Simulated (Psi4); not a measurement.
Single-point calculation, with input and output: C3H2O

System: C3H2O (2-cyclopropen-1-one), multiplicity 3.
Method: HF/3-21G, UHF (Psi4 1.11).

The geometry is that of the parent species in another charge or spin state. The geometry comes from this level: PBE0-D4/def2-TZVP.

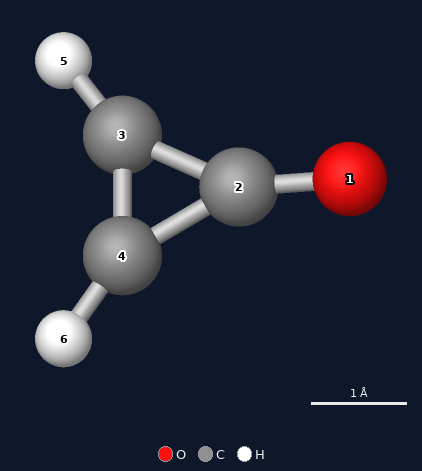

Fig. 1: The structure (ball-and-stick view, seen at a tilt; atoms are numbered from 1 in the order of the input). Bond lengths as drawn: C–C 1.34 to 1.42 Å, C–H 1.08 Å and C–O 1.20 Å.

## Results in brief

```csv
quantity,value
outcome,converged
total energy,−188.326455 hartree
basis functions,40
⟨S²⟩,2.127
dipole moment,0.75 D
hardware,"1 thread of AMD EPYC (Zen 4), 24 GiB of memory available, shared host"
wall time,1.6 s
peak memory,0.18 GiB
```

## Notes

Further notes kept with the run: spin contaminated.

## The input (job.dat)
```
memory 2.2 GB

molecule {
  0 3
  O     -0.019410    -1.860760     0.851810
  C     -0.008060    -0.772930     0.353820
  C      0.589100     0.229390    -0.462270
  C     -0.581400     0.509900     0.123850
  H      1.361720     0.623210    -1.110520
  H     -1.341940     1.271190     0.243330
  units angstrom
  symmetry c1
}

set {
  basis 3-21G
  reference uhf
  puream true
  e_convergence 1e-09
  d_convergence 1e-08
  scf_type pk
  maxiter 100
}

result, w = energy("hf", return_wfn=True)
oeprop(w, "WIBERG_LOWDIN_INDICES", "LOWDIN_CHARGES", "QUADRUPOLE", title="HF")
print_variables()
```

Command:
```bash
psi4 -i job.dat -o job.out -n 1
```

## Log
```
Psi4 1.11 release

   => Loading Basis Set <=

    Name: 3-21G
    Role: ORBITAL
    Keyword: BASIS

         ---------------------------------------------------------
                                   SCF
                              UHF Reference
                        1 Threads,   2098 MiB Core
         ---------------------------------------------------------

  ==> Geometry <==

    Molecular point group: c1
    Full point group: C1

    Geometry (in Angstrom), charge = 0, multiplicity = 3:

       Center              X                  Y                   Z               Mass
    ------------   -----------------  -----------------  -----------------  -----------------
         O           -0.013950947399    -1.337581733826     0.612311440633    15.994914619570
         C           -0.002600947399    -0.249751733826     0.114321440633    12.000000000000
         C            0.594559052601     0.752568266174    -0.701768559367    12.000000000000
         C           -0.575940947399     1.033078266174    -0.115648559367    12.000000000000
         H            1.367179052601     1.146388266174    -1.350018559367     1.007825032230
         H           -1.336480947399     1.794368266174     0.003831440633     1.007825032230

  Running in c1 symmetry.

  Rotational constants: A =      1.08253  B =      0.26366  C =      0.21202 [cm^-1]
  Rotational constants: A =  32453.39775  B =   7904.42959  C =   6356.27868 [MHz]
  Nuclear repulsion =   96.039462952023001

  Charge       = 0
  Multiplicity = 3
  Electrons    = 28
  Nalpha       = 15
  Nbeta        = 13

  ==> Algorithm <==

  SCF Algorithm Type is PK.
  DIIS enabled.
  MOM disabled.
  Fractional occupation disabled.
  Guess Type is SAD.
  Energy threshold   = 1.00e-09
  Density threshold  = 1.00e-08
  Integral threshold = 1.00e-12

  ==> Primary Basis <==

  Basis Set: 3-21G
    Blend: 3-21G
    Number of shells: 24
    Number of basis functions: 40
    Number of Cartesian functions: 40
    Spherical Harmonics?: true
    Max angular momentum: 1

  ==> Integral Setup <==

  Using in-core PK algorithm.
   Calculation information:
      Number of atoms:                   6
      Number of AO shells:              24
      Number of primitives:             42
      Number of atomic orbitals:        40
      Number of basis functions:        40

      Integral cutoff                 1.00e-12
      Number of threads:                 1

  Performing in-core PK
  Using 673220 doubles for integral storage.
  We computed 42227 shell quartets total.
  Whereas there are 45150 unique shell quartets.

  ==> DiskJK: Disk-Based J/K Matrices <==

    J tasked:                  Yes
    K tasked:                  Yes
    wK tasked:                  No
    Memory [MiB]:             1573
    Schwarz Cutoff:          1E-12

  Minimum eigenvalue in the overlap matrix is 6.1272480891E-03.
  Reciprocal condition number of the overlap matrix is 1.4373437033E-03.
    Using symmetric orthogonalization.

  ==> Pre-Iterations <==

  SCF Guess: Superposition of Atomic Densities via on-the-fly atomic UHF (no occupation information).

   -------------------------
    Irrep   Nso     Nmo
   -------------------------
     A         40      40
   -------------------------
    Total      40      40
   -------------------------

  ==> Iterations <==

                        Total Energy        Delta E     RMS |[F,P]|

   @UHF iter SAD:  -187.92791807745817   -1.87928e+02   0.00000e+00
   @UHF iter   1:  -188.23289138466873   -3.04973e-01   8.52081e-03 DIIS/ADIIS
   @UHF iter   2:  -188.28894568203046   -5.60543e-02   5.32884e-03 DIIS/ADIIS
   @UHF iter   3:  -188.30911486315227   -2.01692e-02   1.56653e-03 DIIS/ADIIS
   @UHF iter   4:  -188.31652087728409   -7.40601e-03   1.23366e-03 DIIS/ADIIS
   @UHF iter   5:  -188.32177205155335   -5.25117e-03   7.37953e-04 DIIS/ADIIS
   @UHF iter   6:  -188.32595079030520   -4.17874e-03   2.60366e-04 DIIS/ADIIS
   @UHF iter   7:  -188.32640692277906   -4.56132e-04   8.96284e-05 DIIS
   @UHF iter   8:  -188.32645083290876   -4.39101e-05   2.82575e-05 DIIS
   @UHF iter   9:  -188.32645395961697   -3.12671e-06   1.27941e-05 DIIS
   @UHF iter  10:  -188.32645467130979   -7.11693e-07   5.34144e-06 DIIS
   @UHF iter  11:  -188.32645483458543   -1.63276e-07   3.61443e-06 DIIS
   @UHF iter  12:  -188.32645487098824   -3.64028e-08   1.74009e-06 DIIS
   @UHF iter  13:  -188.32645487783930   -6.85105e-09   5.03907e-07 DIIS
   @UHF iter  14:  -188.32645487851522   -6.75925e-10   5.70459e-08 DIIS
   @UHF iter  15:  -188.32645487852244   -7.21911e-12   2.76012e-08 DIIS
   @UHF iter  16:  -188.32645487852432   -1.87583e-12   7.50056e-09 DIIS
  Energy and wave function converged.

  ==> Post-Iterations <==

   @Spin Contamination Metric:   1.269373522E-01
   @S^2 Expected:                2.000000000E+00
   @S^2 Observed:                2.126937352E+00
   @S   Expected:                1.000000000E+00
   @S   Observed:                1.000000000E+00

    Orbital Energies [Eh]
    ---------------------

    Alpha Occupied:

       1A    -20.607566     2A    -11.319108     3A    -11.196177
       4A    -11.195770     5A     -1.546521     6A     -1.236012
       7A     -0.832711     8A     -0.804948     9A     -0.739645
      10A     -0.730640    11A     -0.677983    12A     -0.545524
      13A     -0.521817    14A     -0.468605    15A     -0.235208

    Alpha Virtual:

      16A      0.195681    17A      0.280821    18A      0.309552
      19A      0.378853    20A      0.396392    21A      0.511380
      22A      0.546588    23A      0.934022    24A      0.935169
      25A      0.939404    26A      0.988348    27A      1.006441
      28A      1.025813    29A      1.144822    30A      1.203809
      31A      1.261989    32A      1.310448    33A      1.471398
      34A      1.625459    35A      1.788648    36A      1.797402
      37A      1.806940    38A      2.033000    39A      2.149885
      40A      3.715917

    Beta Occupied:

       1A    -20.576311     2A    -11.332673     3A    -11.173501
       4A    -11.173450     5A     -1.458553     6A     -1.178868
       7A     -0.764053     8A     -0.737628     9A     -0.700641
      10A     -0.667679    11A     -0.555785    12A     -0.511722
      13A     -0.385622

    Beta Virtual:

      14A      0.036378    15A      0.189219    16A      0.235853
      17A      0.304823    18A      0.340587    19A      0.391290
      20A      0.439412    21A      0.515034    22A      0.627229
      23A      0.940299    24A      0.940565    25A      0.958717
      26A      1.030881    27A      1.061268    28A      1.104239
      29A      1.164880    30A      1.225279    31A      1.285714
      32A      1.336824    33A      1.484800    34A      1.631981
      35A      1.817565    36A      1.819488    37A      1.916466
      38A      2.043357    39A      2.211028    40A      3.753119

    Final Occupation by Irrep:
              A
    DOCC [    13 ]
    SOCC [     2 ]
    NA   [    15 ]
    NB   [    13 ]

  @UHF Final Energy:  -188.32645487852432

   => Energetics <=

    Nuclear Repulsion Energy =             96.0394629520230012
    One-Electron Energy =                -444.8571144269474189
    Two-Electron Energy =                 160.4911965964001297
    Total Energy =                       -188.3264548785243164

  UHF NO Occupations:
  HONO-2 :   13  A 1.9570265
  HONO-1 :   14  A 1.0000000
  HONO-0 :   15  A 1.0000000
  LUNO+0 :   16  A 0.0429735
  LUNO+1 :   17  A 0.0144938
  LUNO+2 :   18  A 0.0038299
  LUNO+3 :   19  A 0.0016180

Computation Completed

Properties will be evaluated at   0.000000,   0.000000,   0.000000 [a0]

Properties computed using the SCF density matrix

 Multipole Moments:

 ------------------------------------------------------------------------------------
     Multipole            Electronic (a.u.)      Nuclear  (a.u.)        Total (a.u.)
 ------------------------------------------------------------------------------------

 L = 1.  Multiply by 2.5417464519 to convert [e a0] to [Debye]
 Dipole X            :         -0.0258899            0.0287115            0.0028216
 Dipole Y            :         -2.4815152            2.7504424            0.2689272
 Dipole Z            :          1.1359608           -1.2590672           -0.1231064
 Magnitude           :                                                    0.2957786

 ------------------------------------------------------------------------------------

	total time  =          0 seconds =       0.00 minutes

Properties will be evaluated at   0.000000,   0.000000,   0.000000 [a0]

Properties computed using the HF density matrix

 Multipole Moments:

 ------------------------------------------------------------------------------------
     Multipole            Electronic (a.u.)      Nuclear  (a.u.)        Total (a.u.)
 ------------------------------------------------------------------------------------

 L = 1.  Multiply by 2.5417464519 to convert [e a0] to [Debye]
 Dipole X            :         -0.0258899            0.0287115            0.0028216
 Dipole Y            :         -2.4815152            2.7504424            0.2689272
 Dipole Z            :          1.1359608           -1.2590672           -0.1231064
 Magnitude           :                                                    0.2957786

 L = 2.  Multiply by 1.3450342976 to convert [e a0^2] to [Debye ang]
 Quadrupole XX       :        -43.7457621           27.7407749          -16.0049871
 Quadrupole XY       :          5.0294434           -5.5812671           -0.5518238
 Quadrupole XZ       :         13.1934069          -14.3727398           -1.1793329
 Quadrupole YY       :       -120.8679992          103.6425734          -17.2254258
 Quadrupole YZ       :         43.2159526          -43.3878365           -0.1718838
 Quadrupole ZZ       :        -45.8931971           28.3382055          -17.5549916
 Traceless XX        :         26.4232240          -25.4997430            0.9234811
 Traceless YY        :        -50.6990131           50.4020554           -0.2969576
 Traceless ZZ        :         24.2757890          -24.9023125           -0.6265234

 ------------------------------------------------------------------------------------
  Lowdin Charges: (a.u.)
   Center  Symbol    Alpha    Beta     Spin     Total
       1     O     4.38012  3.59010  0.79002  0.02978
       2     C     2.71551  3.11914 -0.40363  0.16536
       3     C     3.53936  2.70026  0.83910 -0.23962
       4     C     3.53937  2.70025  0.83912 -0.23962
       5     H     0.41282  0.44513 -0.03231  0.14205
       6     H     0.41282  0.44513 -0.03231  0.14205

  Total alpha = 15.00000, Total beta = 13.00000, Total charge = -0.00000

  Wiberg Bond Indices using Orthogonal Lowdin Orbitals:

  Total Bond Index:
  Irrep: 1 Size: 6 x 6

                 1                   2                   3                   4                   5

    1     0.00000000000000     1.73222759691192     0.14462102081808     0.14462048284456     0.00788304036774
    2     1.73222759691192     0.00000000000000     1.19141986948218     1.19140400171987     0.03239281192668
    3     0.14462102081808     1.19141986948218     0.00000000000000     1.29680578310537     0.91566849052722
    4     0.14462048284456     1.19140400171987     1.29680578310537     0.00000000000000     0.03551924886283
    5     0.00788304036774     0.03239281192668     0.91566849052722     0.03551924886283     0.00000000000000
    6     0.00788261121425     0.03239311323176     0.03551920017859     0.91566872821203     0.00101407109554

                 6

    1     0.00788261121425
    2     0.03239311323176
    3     0.03551920017859
    4     0.91566872821203
    5     0.00101407109554
    6     0.00000000000000

  Alpha Contribution:
  Irrep: 1 Size: 6 x 6

                 1                   2                   3                   4                   5

    1     0.00000000000000     0.82270833942823     0.05441562145137     0.05441478053409     0.00156146798085
    2     0.82270833942823     0.00000000000000     0.59537741996221     0.59536739148404     0.01831690804063
    3     0.05441562145137     0.59537741996221     0.00000000000000     0.54116721813611     0.45145627337258
    4     0.05441478053409     0.59536739148404     0.54116721813611     0.00000000000000     0.02072625943304
    5     0.00156146798085     0.01831690804063     0.45145627337258     0.02072625943304     0.00000000000000
    6     0.00156154200361     0.01831724045230     0.02072596078740     0.45145619209248     0.00043923909152

                 6

    1     0.00156154200361
    2     0.01831724045230
    3     0.02072596078740
    4     0.45145619209248
    5     0.00043923909152
    6     0.00000000000000

  Beta Contribution:
  Irrep: 1 Size: 6 x 6

                 1                   2                   3                   4                   5

    1     0.00000000000000     0.90951925748368     0.09020539936671     0.09020570231048     0.00632157238689
    2     0.90951925748368     0.00000000000000     0.59604244951997     0.59603661023583     0.01407590388605
    3     0.09020539936671     0.59604244951997     0.00000000000000     0.75563856496926     0.46421221715464
    4     0.09020570231048     0.59603661023583     0.75563856496926     0.00000000000000     0.01479298942979
    5     0.00632157238689     0.01407590388605     0.46421221715464     0.01479298942979     0.00000000000000
    6     0.00632106921064     0.01407587277945     0.01479323939118     0.46421253611955     0.00057483200402

                 6

    1     0.00632106921064
    2     0.01407587277945
    3     0.01479323939118
    4     0.46421253611955
    5     0.00057483200402
    6     0.00000000000000

  Atomic Valences:

 #  #
 Irrep: 1
      1:    2.037234752156556
      2:    4.179837393272411
      3:    3.584034364111437
      4:    3.584018244744666
      5:    0.992477662780024
      6:    0.992477723932163

  Variable Map:
  ----------------------------------------------------------------------------
  "CURRENT ENERGY"           =>    -188.326454878524
  "CURRENT REFERENCE ENERGY" =>    -188.326454878524
  "DD SOLVATION ENERGY"      =>       0.000000000000
  "HF KINETIC ENERGY"        =>     188.237631988357
  "HF POTENTIAL ENERGY"      =>    -376.564086866881
  "HF TOTAL ENERGY"          =>    -188.326454878524
  "HF VIRIAL RATIO"          =>       2.000471865743
  "NUCLEAR REPULSION ENERGY" =>      96.039462952023
  "ONE-ELECTRON ENERGY"      =>    -444.857114426947
  "PCM POLARIZATION ENERGY"  =>       0.000000000000
  "PE ENERGY"                =>       0.000000000000
  "SCF ITERATION ENERGY"     =>    -188.326454878524
  "SCF ITERATIONS"           =>      16.000000000000
  "SCF TOTAL ENERGY"         =>    -188.326454878524
  "TWO-ELECTRON ENERGY"      =>     160.491196596400

  Array Variable Map:
  ----------------------------------------------------------------------------
  "CURRENT DIPOLE"           =>       0.002821626980 ... -0.123106381614 1 by 3
  "HF DIPOLE"                =>       0.002821626980 ... -0.123106381614 1 by 3
  "HF QUADRUPOLE"            =>     -16.004987115391 ... -17.554991598375 1 by 6
  "SCF DIPOLE"               =>       0.002821626980 ... -0.123106381614 1 by 3
  "SCF TOTAL ENERGIES"       =>    -187.927918077458 ... -188.326454878524 1 by 17

    Psi4 run time: 0:00:00.59
```
